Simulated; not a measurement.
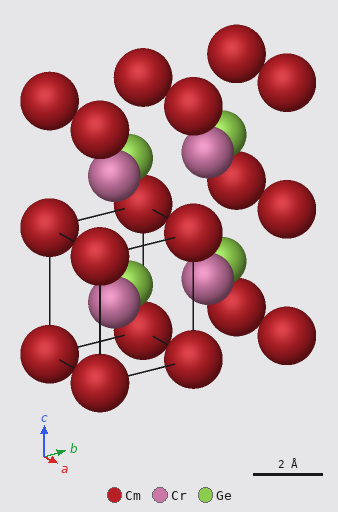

This is the input geometry for a relaxation of solid CmCrGe (built on the BaPtSb type) (coarse preliminary run). Style: spheres-only. Shown: the cell of the calculation, repeated 1 × 2 × 2 with one cell outlined, slightly off an axis.

Case: volume 19.873 Å^3/atom.

Level of theory: DFT PBEsol, scalar-relativistic, plane waves, PAW.

Input
```yaml
crystal:
  lattice:
    - [4.2654050725, 0.0, 0.0]
    - [-2.1327025363, 3.6939491502, 0.0]
    - [0.0, 0.0, 3.7839168215]
  atoms:
    - { symbol: Cm, position: [0.0, 0.0, 0.0], spin: 7.38 }
    - { symbol: Cr, position: [0.6666666667, 0.3333333333, 0.5], spin: -3.2 }
    - { symbol: Ge, position: [0.3333333333, 0.6666666667, 0.5] }
basis:
  ecutwfc: 420
  ecutrho_ratio: 4
kpoints:
  mp_grid: { grid: [6, 6, 4] }
hamiltonian:
  xc: pbesol
scf:
  occupations: { method: gaussian, width: 0.05 }
output:
  forces: true
  stress: true
  eigenvalues: true
  populations: true
magnetization:
  spin_polarized: true
relax:
  f_tol: 0.04
  max_steps: 40
  cell: { stress_tol: 0.4, fix: [volume] }
```

Question: Predict the outcome.

Answer: The atoms keep their places relative to the cell (all moves are under 0.005 Å). The drawn cell changes at constant volume: a = b 4.265 → 4.293 Å (+0.6 %), c 3.784 → 3.736 Å (−1.3 %). Among the contacts that change: Cr2–Ge3 2.463 → 2.478 Å. The space group stays P-6m2 (No. 187). After 1 accepted move (2 points after the start) the energy has fallen by 5.1 meV per cell of the calculation. All forces vanish by symmetry, so only the cell relaxes. The pressure goes from 0.10 to −0.32 GPa. The SCF was repeated once at an unchanged geometry on a basis and grid sized afresh for the cell, which shifted the energy by less than 0.05 meV per cell of the calculation at most. The run may lie on a higher electronic state than the lowest, so the end point isn't shown to be the ground-state structure. The run took of the order of 60 core-seconds on a shared host.

History of the run:

```
step  E − E(0), meV/atom  pressure, GPa                      note
   0                0.00           0.10                          
   1               -1.70          -0.33                          
   2               -1.70          -0.32  same geometry, new basis
```

The structure at the end:

```xyz
3
Lattice="4.2925 0.0000 0.0000 -2.1463 3.7174 0.0000 0.0000 0.0000 3.7362" Properties=species:S:1:pos:R:3 pbc="T T T"
Cm    0.0000    0.0000    0.0000
Cr    2.1463    1.2391    1.8681
Ge    0.0000    2.4783    1.8681
```

After the run, drawn alike:

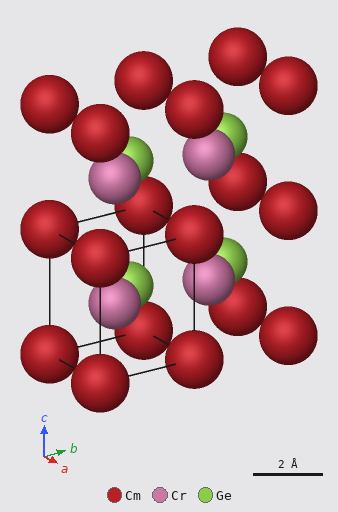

Limits of the set-up: the k-point mesh is coarse for a cell with partly filled bands.

Hardware used: 4 threads of Arm Neoverse V1. The machine was shared, and the program was a development build.
